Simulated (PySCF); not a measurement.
**C₅H₇F₂NOSi (SMILES FC(F)Oc1cccn1[SiH3]): density, localisation and related maps**

Input

```
{"job": {"kind": "nmr", "xc": "PBE0", "basis": "pcSseg-1"}, "charge": 0, "multiplicity": 1}
F      1.744693    -1.730651     0.643267
C      2.473074    -1.735065    -0.483945
F      3.443830    -0.822346    -0.330463
O      1.697538    -1.456632    -1.570757
C      0.983922    -0.286747    -1.551431
C      1.373615     1.027616    -1.553113
C      0.167250     1.788767    -1.579061
C     -0.883927     0.905226    -1.598705
N     -0.383138    -0.384782    -1.577500
Si    -1.298267    -1.909007    -1.574411
H      2.918473    -2.729010    -0.640904
H      2.397226     1.391120    -1.536551
H      0.087383     2.874043    -1.586839
H     -1.956383     1.083953    -1.628853
H     -1.010265    -2.690026    -2.808504
H     -0.949188    -2.709309    -0.369917
H     -2.726222    -1.492139    -1.540856
```

Launched as:

```sh
OMP_NUM_THREADS=1 python probes_run.py task.json out
```

Geometry: PBE0-D3(BJ)/def2-SVP.

Theory: PySCF 2.14.0, PBE0/pcSseg-1, SCF density, gas phase, non-relativistic.

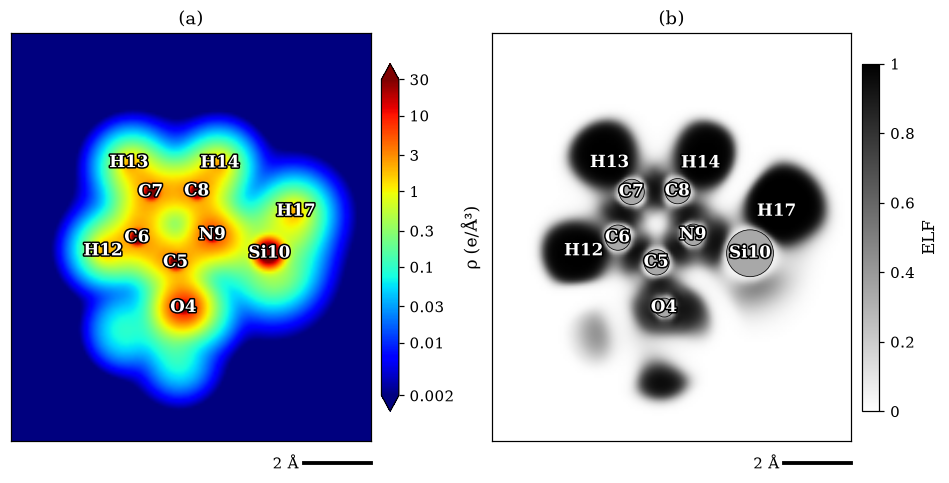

Figure 1. (a) total electron density; (b) ELF on the plane of atoms C5, C6 and C7. Grey discs cover the atomic cores in the ELF map.

Describe what can be read from this map.

The plane passes through O, C, N, Si and H nuclei.
C–O (1.37 Å): ρ at the midpoint is about 2.2 e/Å³, with its minimum of 1.9 e/Å³ about 0.5 Å from C; the ELF peaks at about 0.90 between the atoms; a polar covalent bond.
C–N (1.37 Å): ρ is about 2.3 e/Å³ halfway; the ELF peaks at about 0.90 between the atoms: localised, covalent bonding.
C–C (1.37 Å): ρ is about 2.1 e/Å³ halfway; the ELF peaks at about 0.95 between the atoms: localised, covalent bonding.
Si–N (1.78 Å): ρ is about 0.98 e/Å³ halfway; the ELF peaks at about 0.95 between the atoms: a shared but strongly polarised pair.
C–H (1.09 Å): ρ is about 2 e/Å³ halfway; the ELF climbs to about 1 towards the hydrogen, as it does in any bond to H; an ordinary covalent bond to hydrogen.

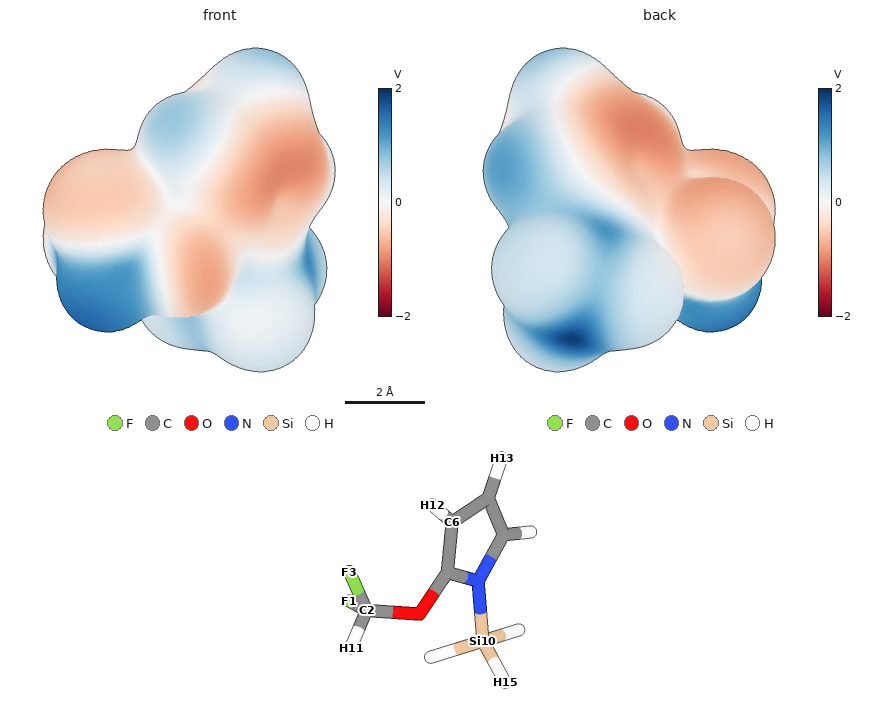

Figure 2. The electrostatic potential painted on the density surface at 0.002 e/bohr³, seen from the front and from behind; the colour scale runs from red (negative) to blue (positive). The bare structure is drawn below in the same view.

Where is the surface potential most negative and most positive?

The most negative region (about −1.0 V) lies over the π face of C6, C7 and C8, the most positive (about +1.7 V) over Si10.

What dipole moment does the calculation give?

Its dipole moment is 1.84 D.

The PBE0/pcSseg-1 NMR shielding run behind this (17 atoms in its input) took 86 s of wall time on one thread of Arm Neoverse N1, with a peak memory of 0.98 GiB. The host was shared with other jobs.
